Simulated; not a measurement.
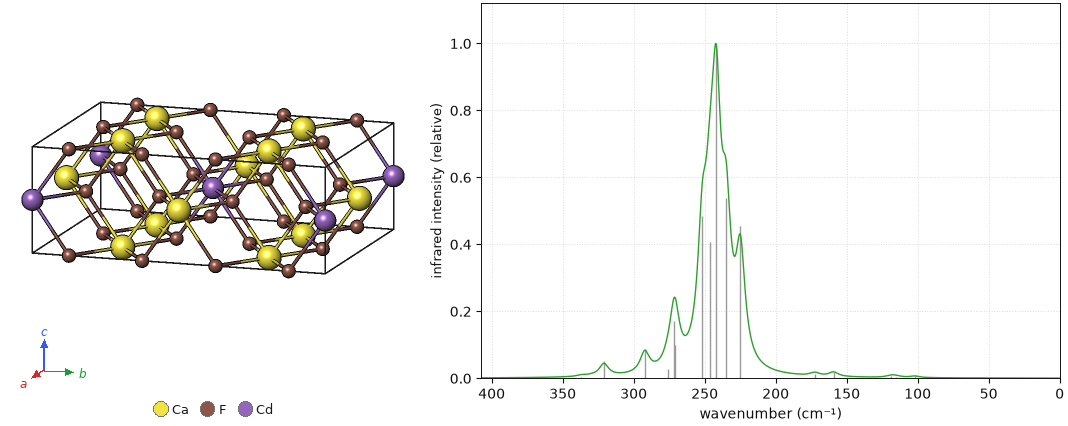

How it was computed, with an electronic-structure code: perturbation theory at the zone centre of a relaxed insulator, optical modes (intensities summed over a level), dielectric tensors and Born charges, a negative frequency is imaginary, spin-unpolarised plane waves. Level: PBEsol.

- periodic directions: 3
- potentials: PAW
- wave cutoff: 420 eV
- k mesh: 4×4×6

Starting cell:
```cif
data_structure
_symmetry_space_group_name_H-M 'P 1'
_symmetry_Int_Tables_number 1
_cell_length_a 6.6310
_cell_length_b 6.6310
_cell_length_c 3.8259
_cell_angle_alpha 90.000
_cell_angle_beta 90.000
_cell_angle_gamma 109.426
_cell_volume 158.65
loop_
_atom_site_label
_atom_site_type_symbol
_atom_site_fract_x
_atom_site_fract_y
_atom_site_fract_z
_atom_site_occupancy
Ca1 Ca 0.00000 0.50000 0.00000 1
F1 F 0.37446 0.12454 0.50000 1
F2 F 0.12454 0.37446 0.50000 1
Ca2 Ca 0.50000 0.50000 0.50000 1
F3 F 0.87533 0.12467 0.00000 1
F4 F 0.62536 0.37464 0.00000 1
Cd1 Cd 0.00000 0.00000 0.50000 1
F5 F 0.37464 0.62536 0.00000 1
F6 F 0.12467 0.87533 0.00000 1
Ca3 Ca 0.50000 0.00000 0.00000 1
F7 F 0.87546 0.62554 0.50000 1
F8 F 0.62554 0.87546 0.50000 1
```

Caption: Infrared spectrum of the zone-centre phonons for Ca₃CdF₈, space group Cmmm (No. 65) (cell built by us, not taken from a database). Lines are broadened by Lorentzians of 8 cm⁻¹ full width; the spectrum is scaled to its strongest line. These are zero-field (TO) frequencies; inactive modes don't show. The conventional cell is drawn beside the plot.

The strongest infrared line is at 241.9 cm⁻¹, followed by 234.8 (54 % of it), 251.6 (49 % of it) and 224.8 (45 % of it).

Note: empty bands loosely converged; reference bands not vouched for.

The PBEsol phonon run behind this took 59 s of wall time on one NVIDIA H100 GPU, with 2 threads of AMD EPYC 7R13 (Zen 3). The host was shared, and the program was a development build.
